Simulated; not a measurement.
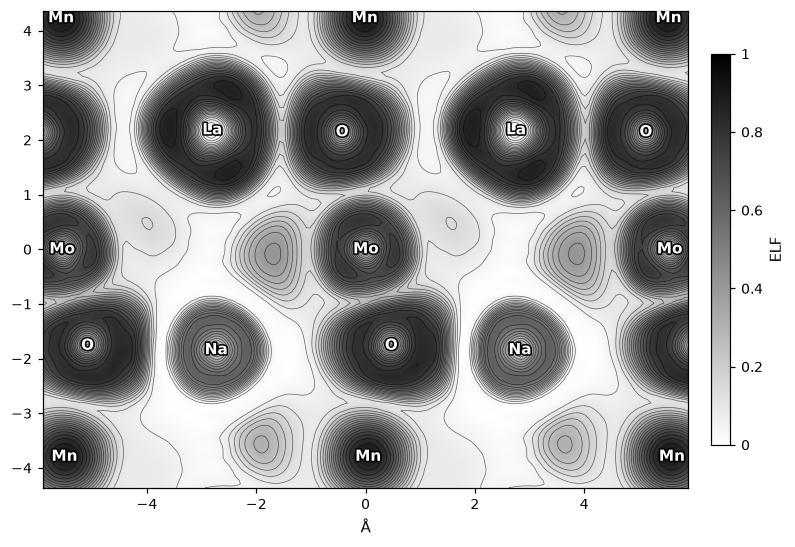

*NaLaMnMoO6. Electron localisation function on the (010) plane of the conventional cell.*

Space group P2₁; a generated structure, not necessarily the stable one; the SCF solution may not be the lowest one; the program warned that another magnetic order may lie lower; spin-polarised.

These are results of DFT PBE, scalar-relativistic, plane waves, PAW, not measurements.

> Interpret the plot.

The plane passes through Na, La, Mn, Mo and O nuclei.
Mo–O (1.83 Å): the ELF peaks at about 0.80 in the valence shell of O, 0.5 Å from its nucleus, and drops to about 0.30 between the two atoms (no shared electron pair shows on this line).
Mn–O (2.08 Å): the ELF peaks at about 0.85 in the valence shell of O, 0.6 Å from its nucleus, and is about 0.15 at the midpoint; no localised pair shows between them.
Na–O (2.36 Å): the ELF is about 0.15 at the midpoint; an ionic contact with no shared pair.
La–O (2.40 Å): the ELF is about 0.25 at the midpoint; an ionic contact with no shared pair.
The features right at Na, La, Mn and Mo lie inside the PAW spheres, where the map follows smoothed inner orbitals and isn't to be read closely.

> How are the moments arranged in this solution?

Parallel moments (a ferromagnetic arrangement) in this solution; site moments Mn: +3.8 μB (×2) in one cell of 20 atoms, with smaller moments on Mo (up to +0.20 μB) and O (up to +0.06 μB).

Run time: the PBE cell relaxation behind this (20 atoms in its input) took 19 min of wall time on one thread of Intel Xeon 6975P-C (Granite Rapids), with a peak memory of 2.5 GiB. The command was `dft run input.yaml --threads 1 --pin off --max-ram 2816MiB --backend cpu --events-out ev --progress --plain --runs-dir out`. The host was shared with other jobs. The program was a development build.
